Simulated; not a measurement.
## KRuO3 (cubic perovskite) (Pm-3m): Hubbard U and Hund's J by constrained RPA

How strongly is the local Coulomb interaction screened in KRuO3 (cubic perovskite) (Pm-3m)?

Main program and level: unnamed code; non-magnetic LDA, then constrained RPA, plane waves, PAW.

The structure was built from a prototype and need not be the compound's stable phase.

### Step 1. Set-up

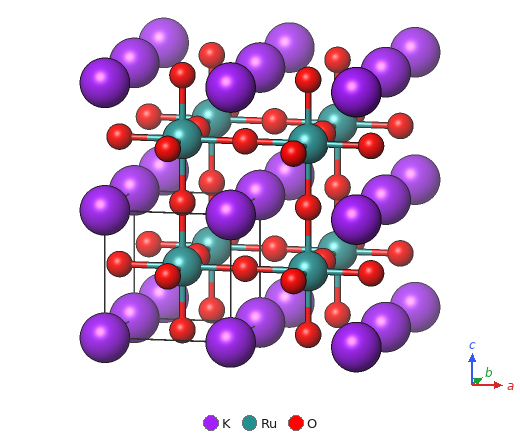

The starting structure, seen slightly off an axis (potassium purple, ruthenium teal, oxygen red). 2×2×2 cells are drawn. Some periodic images of atoms are drawn too.

The structure was relaxed with LDA. The structure type comes from a generator and need not be one that this composition takes. The structure was generated from a model, not taken from a measurement. The runs that relaxed it are not among those shown. The program's search for lower electronic states was switched off, so nothing shows that the state found is the lowest. The default PAW set here is soft_2. Its files were made with PBE.

### Step 2. LDA bands and orbital weights

This step: DFT, LDA, plane waves, PAW.

The input, input.yaml:

```yaml
crystal:
  lattice:
    - [0.0, -3.81486053, 0.0]
    - [0.0, 0.0, 3.81486053]
    - [-3.81486053, 0.0, 0.0]
  atoms:
    - { symbol: K, position: [0.0, 0.0, 0.0] }
    - { symbol: Ru, position: [0.5, 0.5, 0.5] }
    - { symbol: O, position: [0.5, 0.5, 0.0] }
    - { symbol: O, position: [0.5, 0.0, 0.5] }
    - { symbol: O, position: [0.0, 0.5, 0.5] }
kpoints:
  mp_grid: { grid: [6, 6, 6] }
  band_path:
    path:
      - [[0.0, 0.0, 0.0], [0.0, 0.5, 0.0], [0.5, 0.5, 0.0], [0.0, 0.0, 0.0], [0.5, 0.5, 0.5], [0.0, 0.5, 0.0]]
      - [[0.5, 0.5, 0.5], [0.5, 0.5, 0.0]]
    npoints: 10
hamiltonian:
  xc: lda
scf:
  occupations: { method: gaussian, width: 0.08 }
  n_extra_bands: 19
  max_iter: 150
  lower_state_search: "off"
output:
  eigenvalues: true
  forces: true
  stress: true
  fatbands: true
  write_density: true
  write_potential: true
  elf: true
  volumetric_format: npy
```

Run with:

```sh
dft run input.yaml --threads 4 --pin off --max-ram 9216MiB --backend cpu --events-out ev --progress --plain --runs-dir out
```

Numbers of over 12 decimals in the logs are rounded to 6 here.

The program printed:

```text
scf.n_extra_bands = 19 over 22 filled bands (N_el = 43.0): the run solves 41 bands
Engine: dft, x86_64-unknown-linux-gnu
Pseudopotentials: kind: paw
Pseudopotential: K, paw, valence charge 9, recommended cutoff 420 eV (normal), K.paw
Pseudopotential: Ru, paw, valence charge 16, recommended cutoff 420 eV (normal), Ru.paw
Pseudopotential: O, paw, valence charge 6, recommended cutoff 420 eV (normal), O.paw
Functional definition: SPW92
  exchange = slater_x
  correlation = pw_c
Crystal: 5 atoms, lattice volume = 55.518 Å³
Basis set: ecut = 420 eV, 1045 PW (Γ)
Bands: 41, of which v1, the nominal top of the filled ones, is band 22 counted from 1 (21 counted from 0)
Symmetry: 48 space group operations
Space group: Pm-3m (ITA 221), of the structure as read, at distance tolerance 3.8e-5 Å
k-points: 20 of 216
Non-local potential: K, projectors of the file, l = 0: 3, l = 1: 2, l = 2: 2
Non-local potential: Ru, projectors of the file, l = 0: 3, l = 1: 2, l = 2: 2, l = 3: 1
Non-local potential: O, projectors of the file, l = 0: 2, l = 1: 2, l = 2: 1
PAW form: soft (Blöchl's): semilocal exchange-correlation on the pseudo side does not see the compensation charge
PAW frozen core: K, regenerated for the run's functional, and the local potential with it (the file was generated under x = pbe(κ = 0.804, μ = 0.219515), c = pbe(β = 0.066725))
PAW frozen core: Ru, regenerated for the run's functional, and the local potential with it (the file was generated under x = pbe(κ = 0.804, μ = 0.219515), c = pbe(β = 0.066725))
PAW frozen core: O, regenerated for the run's functional, and the local potential with it (the file was generated under x = pbe(κ = 0.804, μ = 0.219515), c = pbe(β = 0.066725))
PAW one-centre angular grid: K, 110 points (default); XC on 64 Gauss nodes
PAW one-centre angular grid: Ru, 590 points (default); XC on 64 Gauss nodes
PAW one-centre angular grid: O, 110 points (default); XC on 64 Gauss nodes
Initial density: superposition of atomic densities (neutral atoms: chi_scale 0, normalization atom), corrected by the library's trained network
Initial wavefunctions: pseudopotential atomic-orbital guess
Functional: x = slater, c = lda
SCF iter   1: F=—  HF=-8919.250204 eV  |F-HF|=—  |Δ(HF+E_count)|=         —  Δρ=1.25e-2  dr2=5.71e-2  ethr=1.77e-3  ⟨swp⟩=5.2  Hψ=3594  notcnv=0  defer=184
preconditioner: auto → LDOS  [metal: Δε(μ)=0.010 eV  Ē_g=21.451 eV  σ=0.080 eV  W_gap=0.07  n_scr=18 (ndim 8)  ℏωp=29.5 eV  f_vac=0.013  D(μ)=6.71/eV (n_scr^D=92)  β→1.0]
SCF iter   2: F=—  HF=-8919.230451 eV  |F-HF|=—  |Δ(HF+E_count)|=   1.98e-2  Δρ=4.01e-3  dr2=5.87e-3  ethr=1.33e-4  ⟨swp⟩=2.1  Hψ=1549  notcnv=0  defer=249
SCF iter   3: F=—  HF=-8919.228994 eV  |F-HF|=—  |Δ(HF+E_count)|=   1.46e-3  Δρ=1.73e-3  dr2=1.37e-3  ethr=1.36e-5  ⟨swp⟩=2.0  Hψ=1012  notcnv=0  defer=249
SCF iter   4: F=—  HF=-8919.228601 eV  |F-HF|=—  |Δ(HF+E_count)|=   3.93e-4  Δρ=5.62e-4  dr2=1.56e-4  ethr=3.18e-6  ⟨swp⟩=2.0  Hψ=917  notcnv=0  defer=249
SCF iter   5: F=—  HF=-8919.228580 eV  |F-HF|=—  |Δ(HF+E_count)|=   2.01e-5  Δρ=3.17e-4  dr2=7.26e-5  ethr=3.63e-7  ⟨swp⟩=2.0  Hψ=684  notcnv=0  defer=249
SCF iter   6: F=—  HF=-8919.228572 eV  |F-HF|=—  |Δ(HF+E_count)|=   8.01e-6  Δρ=1.87e-4  dr2=1.97e-5  ethr=1.69e-7  ⟨swp⟩=1.1  Hψ=571  notcnv=0  defer=249
SCF iter   7: F=—  HF=-8919.228569 eV  |F-HF|=—  |Δ(HF+E_count)|=   3.81e-6  Δρ=2.91e-5  dr2=4.15e-7  ethr=4.58e-8  ⟨swp⟩=2.4  Hψ=794  notcnv=0  defer=249
SCF iter   8: F=-8919.228569 eV  HF=-8919.228569 eV  |F-HF|=2.68e-9  |Δ(HF+E_count)|=   3.95e-8  Δρ=3.87e-6  dr2=6.87e-9  ethr=2.33e-10  ⟨swp⟩=15.0  Hψ=5937  notcnv=0
SCF 1 converged in 8 iterations: F = -8919.228569 eV  dr2 = 6.87e-9
  greatest PAW one-centre occupation: 0.998 electrons in one spin orbital (limit 2), on the Ru atom at site 1 (counted from 0), in its partial waves of l = 0
NSCF: frozen V_eff on 62 k-points
SCF converged after 8 iterations
Free energy (F): -8919.228569 eV
Harris-Foulkes:  -8919.228569 eV  (|F-HF|=2.68e-9)
Internal energy: -8919.207130 eV  (E = F + TS)
E sigma→0 (E₀):  -8919.217849 eV
Entropy (-TS):   -0.021438 eV (-4.288 meV/atom)
Fermi energy:    11.181069 eV
--- Per-component energies (eV) ---
  E_band       = -262.544799
  E_kinetic    = 1288.213261
  E_local      = -3262.786289  (includes V_loc(G=0)·N_el)
  E_nonlocal   = 511.680746
  E_hartree    = 1121.602863
  E_xc         = -538.901962
  E_vxc        = -680.675923  (∫ρ·V_xc dr)
  E_paw        = -4523.380083  (= ΣΔE_a)
  E_vpaw       = -362.187260  (= ΣTr[D̂ρ^β])
  E_aug_tail   = 0.007136  (compensation charges beyond the density's cutoff)
  E_ewald      = -3516.762753
  E_core_change = 1.119949  (= ΣΔE_core)
  E_smearing   = -0.021438  (= −TS)
  E_closure    = 0.000000  (closes the sum)
  Σ components = -8919.228569   (vs F -8919.228569, Δ=0.00e0)
--- Forces (eV/Å), atoms counted from 1 ---
  atom   1  K     -0.00000000    -0.00000000     0.00000000
  atom   2  Ru    -0.00000000     0.00000000    -0.00000000
  atom   3  O     -0.00000000     0.00000000     0.00000000
  atom   4  O     -0.00000000     0.00000000     0.00000000
  atom   5  O     -0.00000000     0.00000000     0.00000000
  max |Σ_I F_I| component: 6.42e-29 eV/Å
--- Stress (GPa, compression-positive) ---
        0.048452      -0.000000       0.000000
        0.000000       0.048452      -0.000000
       -0.000000       0.000000       0.048452
  P = ⅓ Tr σ = 0.0485 GPa (0.485 kbar)
--- Band table (eV; the first three rows and the last of 20) ---
  k-point 0: bands = [... 18 lower, 8.5289, 8.5289, 8.9835, 8.9835, 8.9835, 11.3592, 11.3592, 17.6185, ... 15 higher]
  k-point 1: bands = [... 18 lower, 8.3708, 8.7648, 8.7648, 9.8698, 9.8698, 11.3626, 12.8264, 18.1533, ... 15 higher]
  k-point 2: bands = [... 18 lower, 8.1838, 8.6783, 8.6783, 11.1003, 11.1003, 11.3685, 14.4725, 19.1029, ... 15 higher]
  k-point 19: bands = [... 18 lower, 9.7752, 9.7752, 12.2999, 12.2999, 12.2999, 17.8104, 17.8104, 19.0950, ... 15 higher]
```

Elapsed: 1.3 s, on 4 threads of Intel Xeon 6975P-C (Granite Rapids), shared host; peak memory 0.42 GiB.

This step gave:

- pressure: 0.04845 GPa

The electronic bands at the labelled points (eV, zero at the Fermi level):

```csv
point,band 18,band 19,band 20,band 21,band 22,band 23,band 24,band 25
Γ,-2.65,-2.65,-2.65,-2.20,-2.20,-2.20,0.18,0.18
X,-3.23,-2.98,-2.55,-2.55,0.19,0.45,0.45,3.88
M,-2.97,-2.97,-1.46,0.38,0.38,0.86,1.96,6.63
Γ,-2.65,-2.65,-2.65,-2.20,-2.20,-2.20,0.18,0.18
R,-1.41,-1.41,-1.41,1.12,1.12,1.12,6.63,6.63
X,-3.23,-2.98,-2.55,-2.55,0.19,0.45,0.45,3.88
jump to R,-1.41,-1.41,-1.41,1.12,1.12,1.12,6.63,6.63
M,-2.97,-2.97,-1.46,0.38,0.38,0.86,1.96,6.63
```

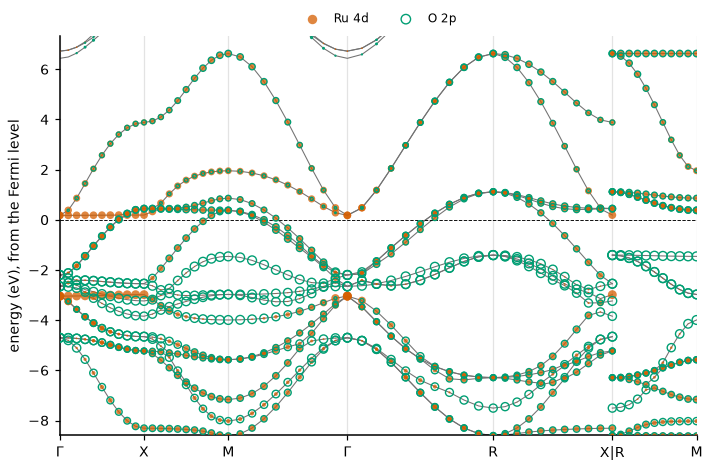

Electronic bands along the path; dots are coloured as in the legend, and their area grows with the weight.

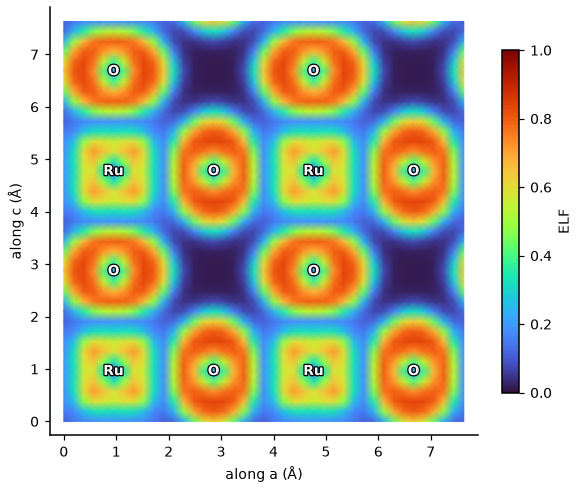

ELF in the ac plane at fractional y = 0.500, with atoms of Ru and O within 0.2 Å of it. It is the smooth field of the valence electrons, not physical close to the nuclei. The map starts off the cell's origin, so that atoms lie inside it.

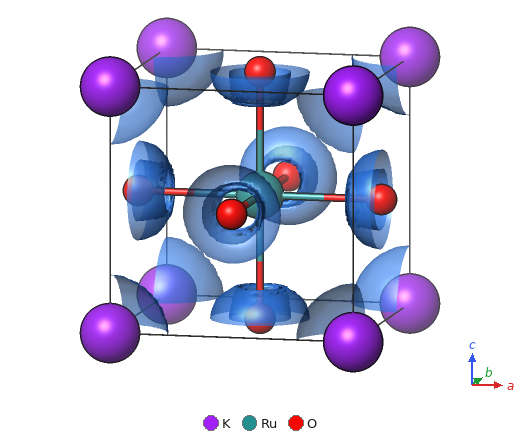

Surface of ELF = 0.8.

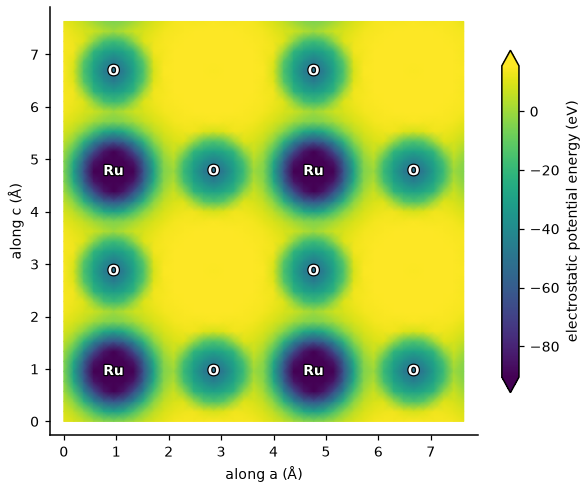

Electrostatic potential energy in the ac plane at fractional y = 0.500, with atoms of Ru and O within 0.2 Å of it. With pseudopotentials it is smooth inside the atoms' cores, unlike the true potential. The map starts off the cell's origin, so that atoms lie inside it.

[end of part 1 of 2]

[Paths, hosts, dates, memory and timing lines, banners, echoed tables and standing remarks are left out of the program output.]

[Logs are printed without paths, hosts, clocks, repeated set-up lines and the standing remarks that a program may print on its own settings, such as how far it seeks lower states.]

[Runs of the session that timed out or met a known fault of the program may be left out.]

[Hosts, paths, dates, database ids (printed as entryN), source tags and the programs' standing remarks are cut or masked in the printed files.]
